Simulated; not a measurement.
# Nudged elastic band of GeH₃O₂F

The run: nudged elastic band of GeH₃O₂F. Method and program: RKS PBE/def2-SVP.

One setting was made poor on purpose. It belongs to a series of runs on one base structure; here: band between the two ends. Figures and captions count atoms from 1; the log counts them from 0 in places.

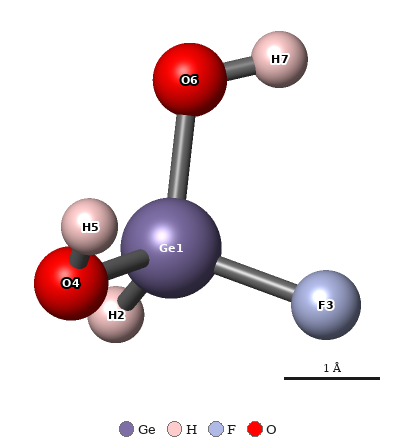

The structure as given in the input (ball-and-stick view, seen at a tilt; atoms are numbered from 1 in the order of the input). Sticks mark near contacts.

### The input
```yaml
crystal:
  periodic: [false, false, false]
  atoms:
    - { symbol: Ge, position_ang: [-0.043106, 0.028004, 0.392513] }
    - { symbol: H, position_ang: [0.265597, 0.287819, 1.875235] }
    - { symbol: F, position_ang: [1.458001, -0.343568, -0.44905] }
    - { symbol: O, position_ang: [-0.785342, 1.494787, -0.269764] }
    - { symbol: H, position_ang: [-1.202653, 1.307459, -1.13252] }
    - { symbol: O, position_ang: [-1.101371, -1.362381, 0.033598] }
    - { symbol: H, position_ang: [-0.562327, -2.10852, -0.294112] }
basis:
  gaussian: { orbitals: def2-SVP }
hamiltonian:
  xc: pbe
neb:
  order_check: false
  images: 5
  f_tol: 0.05
  max_iterations: 60
  initial_path: linear
  final_atoms:
    - { symbol: Ge, position_ang: [-0.59937266, -0.47485301, 1.05481137] }
    - { symbol: H, position_ang: [0.84203793, 0.92758391, 0.15013203] }
    - { symbol: F, position_ang: [1.55706195, 0.27926335, 0.44991989] }
    - { symbol: O, position_ang: [-0.62704983, 1.1921003, 0.13656487] }
    - { symbol: H, position_ang: [-0.9746145, 1.00774133, -0.76314342] }
    - { symbol: O, position_ang: [-1.03017508, -1.33242726, -0.4941913] }
    - { symbol: H, position_ang: [-1.13908882, -2.29580862, -0.37819345] }
```

Launched with:
```bash
dft run input.yaml --threads 2 --pin off --max-ram 3072MiB --backend cpu --events-out ev --progress --plain --runs-dir out
```

### Output
```
Engine: dft, aarch64-unknown-linux-gnu
Functional definition: PBE
  parameter kappa = 0.804
  parameter beta = 0.06672455060314922
  exchange = pbe_x(kappa = kappa, mu = beta*pi^2/3)
  correlation = pbe_c(beta = beta)
959 factors; their error is unknown
mean field evaluation 1: about -63341.1651 eV, gradient 8.2e1 eV
mean field evaluation 2: about -63287.5424 eV, gradient 1.8e2 eV
mean field evaluation 4: about -63351.8429 eV, gradient 1.8e1 eV
mean field evaluation 8: about -63352.3455 eV, gradient 2.4e-1 eV
mean field evaluation 16: about -63352.2920 eV, gradient 2.8e-5 eV
mean field -63352.29200885 eV, -2328.1537895995 hartree, gradient 2.8e-5 eV, S^2 0.000000; 0 other end points of the search recorded, 0 dependent functions left out
the calculation of the forces begins
reference -63352.29203819 eV, -2328.1537906777 hartree; 30, 30 occupied and 59, 59 virtual orbitals, 959 factors
959 factors; their error is unknown
mean field evaluation 32: about -63351.7803 eV, gradient 6.7e-4 eV
mean field -63351.78033228 eV, -2328.1349858322 hartree, gradient 4.9e-5 eV, S^2 0.000000; 0 other end points of the search recorded, 0 dependent functions left out
[... from here on the field's lines of each further geometry are left out, up to the last ...]
NEB iter   1: max|band force component| = 9.990e0 eV/Å  barrier→ = 5.1497 eV  barrier← = 4.6380 eV  Δτ_max = 0.1915 Å  (187 SCF iters)
NEB iter   2: max|band force component| = 3.215e0 eV/Å  barrier→ = 3.2569 eV  barrier← = 2.7452 eV  Δτ_max = 0.1976 Å  (161 SCF iters)
NEB iter   3: max|band force component| = 1.693e0 eV/Å  barrier→ = 2.7548 eV  barrier← = 2.2431 eV  Δτ_max = 0.1970 Å  (158 SCF iters)
NEB iter   4: max|band force component| = 2.940e0 eV/Å  barrier→ = 2.3885 eV  barrier← = 1.8768 eV  Δτ_max = 0.0999 Å  (160 SCF iters)
NEB iter   5: max|band force component| = 9.782e-1 eV/Å  barrier→ = 2.1625 eV  barrier← = 1.6509 eV  Δτ_max = 0.2000 Å  (154 SCF iters)
NEB iter   6: max|band force component| = 1.577e0 eV/Å  barrier→ = 1.6787 eV  barrier← = 1.1670 eV  Δτ_max = 0.0996 Å  (156 SCF iters)
NEB iter   7: max|band force component| = 1.116e0 eV/Å  barrier→ = 1.5584 eV  barrier← = 1.0468 eV  Δτ_max = 0.0999 Å  (139 SCF iters)
NEB iter   8: max|band force component| = 1.113e0 eV/Å  barrier→ = 1.6861 eV  barrier← = 1.1745 eV  Δτ_max = 0.0997 Å  (145 SCF iters)
NEB iter   9: max|band force component| = 6.283e-1 eV/Å  barrier→ = 1.7960 eV  barrier← = 1.2844 eV  Δτ_max = 0.0991 Å  (140 SCF iters)
NEB iter  10: max|band force component| = 1.185e0 eV/Å  barrier→ = 1.9270 eV  barrier← = 1.4153 eV  CI = image 2  Δτ_max = 0.1000 Å  (140 SCF iters)
NEB iter  11: max|band force component| = 6.243e-1 eV/Å  barrier→ = 2.0699 eV  barrier← = 1.5582 eV  CI = image 2  Δτ_max = 0.0978 Å  (146 SCF iters)
NEB iter  12: max|band force component| = 4.861e-1 eV/Å  barrier→ = 2.0379 eV  barrier← = 1.5262 eV  CI = image 2  Δτ_max = 0.0571 Å  (138 SCF iters)
NEB iter  13: max|band force component| = 1.701e-1 eV/Å  barrier→ = 2.0289 eV  barrier← = 1.5172 eV  CI = image 2  Δτ_max = 0.0218 Å  (133 SCF iters)
NEB iter  14: max|band force component| = 1.382e-1 eV/Å  barrier→ = 2.0268 eV  barrier← = 1.5151 eV  CI = image 2  Δτ_max = 0.0249 Å  (137 SCF iters)
NEB iter  15: max|band force component| = 8.282e-2 eV/Å  barrier→ = 2.0252 eV  barrier← = 1.5135 eV  CI = image 2  Δτ_max = 0.0115 Å  (138 SCF iters)
the calculation of the forces begins
reference -63351.51947480 eV, -2328.1253994965 hartree; 30, 30 occupied and 59, 59 virtual orbitals, 959 factors
959 factors; their error is unknown
mean field -63350.26743073 eV, -2328.0793877258 hartree, gradient 1.4e-5 eV, S^2 0.000000; 1 other end points of the search recorded, 0 dependent functions left out
the calculation of the forces begins
reference -63350.26745942 eV, -2328.0793887801 hartree; 30, 30 occupied and 59, 59 virtual orbitals, 959 factors
NEB iter  16: max|band force component| = 2.888e-2 eV/Å  barrier→ = 2.0246 eV  barrier← = 1.5129 eV  CI = image 2  Δτ_max = 0.0000 Å  (269 SCF iters)
```

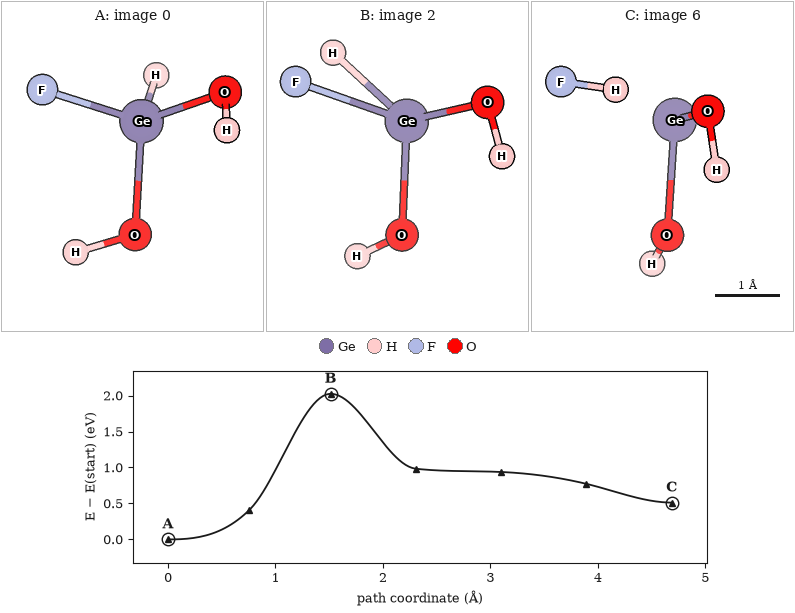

Images of the last band (counted from 0; ball-and-stick, seen at a tilt) above the energy along the path; the line is a cubic interpolation that uses the forces. The highest image is number 2, 2.025 eV above the start and 1.513 eV above the end (the climbing image); the end lies 0.512 eV above the start. The path is 4.69 Å long. The band converged in 16 iterations.

```
Total energy: -63350.26745942 eV, -2328.0793887801 hartree
Atom 0 at    -0.423526    -0.028919     0.545842 Å, force    -0.018876     0.023356     0.004690 eV/Å
Atom 1 at     0.810546    -0.170437     1.579582 Å, force    -0.003456     0.010035     0.019614 eV/Å
Atom 2 at     1.592369    -0.089432     0.448530 Å, force     0.027227    -0.009059    -0.013861 eV/Å
Atom 3 at    -0.936191     1.519643    -0.167397 Å, force     0.001155    -0.017537     0.004182 eV/Å
Atom 4 at    -1.263112     1.365088    -1.077471 Å, force     0.000216     0.004543     0.001872 eV/Å
Atom 5 at    -1.001591    -1.187280    -0.694966 Å, force    -0.010758    -0.004252    -0.013594 eV/Å
Atom 6 at    -0.749696    -2.105062    -0.478220 Å, force     0.004492    -0.007085    -0.002902 eV/Å
Dipole moment:    -0.268024    -0.383390     0.065100 e Å
this run last wrote the band of iteration 16 to [file]
```

### The last band as extended XYZ (Å, eV, eV/Å)
```
7
Properties=species:S:1:pos:R:3:forces:R:3 image=0 energy=-63352.29201
Ge   -0.0431    0.0280    0.3925    0.0051   0.0000  -0.0022
H     0.2656    0.2878    1.8752    0.0012  -0.0007  -0.0027
F     1.4580   -0.3436   -0.4491   -0.0034   0.0028   0.0053
O    -0.7853    1.4948   -0.2698   -0.0013  -0.0022   0.0005
H    -1.2027    1.3075   -1.1325    0.0004   0.0012  -0.0016
O    -1.1014   -1.3624    0.0336    0.0113  -0.0150  -0.0033
H    -0.5623   -2.1085   -0.2941   -0.0134   0.0139   0.0040
7
Properties=species:S:1:pos:R:3:forces:R:3 image=1 energy=-63351.88261
Ge   -0.0821    0.0219    0.3947    0.7543  -0.0117  -0.3397
H     0.4756   -0.0166    1.8165   -1.0363   0.1119   0.7274
F     1.6193   -0.1488   -0.0595    0.0002  -0.0428  -0.9228
O    -0.8251    1.5037   -0.2422    0.1227  -0.0358   0.1320
H    -1.2621    1.2886   -1.0931    0.0376  -0.0040   0.1612
O    -1.0746   -1.2127   -0.4299    0.0250   0.0128   0.2257
H    -0.8221   -2.1325   -0.2304    0.0965  -0.0304   0.0161
7
Properties=species:S:1:pos:R:3:forces:R:3 image=2 energy=-63350.26743
Ge   -0.4235   -0.0289    0.5458   -0.0189   0.0234   0.0047
H     0.8105   -0.1704    1.5796   -0.0035   0.0100   0.0196
F     1.5924   -0.0894    0.4485    0.0272  -0.0091  -0.0139
O    -0.9362    1.5196   -0.1674    0.0012  -0.0175   0.0042
H    -1.2631    1.3651   -1.0775    0.0002   0.0045   0.0019
O    -1.0016   -1.1873   -0.6950   -0.0108  -0.0043  -0.0136
H    -0.7497   -2.1051   -0.4782    0.0045  -0.0071  -0.0029
7
Properties=species:S:1:pos:R:3:forces:R:3 image=3 energy=-63351.30927
Ge   -0.8495   -0.1798    0.6291   -0.1199  -0.0204   0.0243
H     1.2699   -0.2079    1.5823    0.1420   0.0275  -0.0046
F     1.7649   -0.0777    0.7855    0.0554  -0.0169   0.0817
O    -1.2029    1.4515   -0.0365   -0.0426  -0.0126  -0.0176
H    -1.2934    1.4045   -1.0109    0.0108  -0.0050  -0.0321
O    -0.9460   -1.0723   -0.9507   -0.0137   0.0183  -0.0273
H    -0.7142   -2.0147   -0.8430   -0.0321   0.0091  -0.0243
7
Properties=species:S:1:pos:R:3:forces:R:3 image=4 energy=-63351.35441
Ge   -0.9737   -0.5272    0.6264   -0.0184  -0.0234  -0.0018
H     1.4873    0.3450    1.5458    0.0151   0.0615   0.0027
F     1.6912   -0.1293    0.7634   -0.0119  -0.0190   0.0071
O    -1.2580    1.2252    0.2815    0.0115  -0.0105   0.0094
H    -1.2660    1.3611   -0.6900    0.0256  -0.0055   0.0092
O    -0.9263   -1.0112   -1.1306   -0.0035  -0.0013  -0.0074
H    -0.7256   -1.9599   -1.2406   -0.0184  -0.0017  -0.0193
7
Properties=species:S:1:pos:R:3:forces:R:3 image=5 energy=-63351.51944
Ge   -0.8640   -0.8149    0.6508   -0.0036  -0.0806   0.0032
H     1.1747    0.7528    1.0876   -0.1905   0.1515  -0.1617
F     1.6706    0.0131    0.7791   -0.0345  -0.0265   0.0928
O    -1.0832    0.9991    0.5861    0.1444  -0.0271   0.0556
H    -1.2344    1.2592   -0.3494    0.1268  -0.0124   0.0579
O    -0.9072   -0.9932   -1.1620    0.0075   0.0018  -0.0100
H    -0.7275   -1.9125   -1.4364   -0.0501  -0.0067  -0.0378
7
Properties=species:S:1:pos:R:3:forces:R:3 image=6 energy=-63351.78033
Ge   -0.5692   -0.9993    0.6670    0.0036  -0.0050   0.0070
H     0.6834    0.8122    0.7781   -0.0223   0.0182  -0.0013
F     1.4746    0.1837    0.7589    0.0197  -0.0176  -0.0006
O    -0.8074    0.8865    0.7651   -0.0059   0.0051  -0.0068
H    -1.1033    1.1757   -0.1254    0.0060  -0.0002   0.0069
O    -0.8369   -0.9369   -1.1343    0.0001  -0.0145  -0.0087
H    -0.8125   -1.8184   -1.5534   -0.0013   0.0141   0.0034
```

### Results in brief

```csv
quantity,value
outcome,converged
"highest image above the start",2.025 eV
"highest image above the end",1.513 eV
hardware,"2 threads of Arm Neoverse V1, 24 GiB of memory available, shared host"
wall time,2.1 min (CPU time 3.6 min)
peak memory,0.12 GiB
```

### Notes

A deliberately poor setting: straight start. Whether the highest image is a saddle point, and of what order, was not checked.
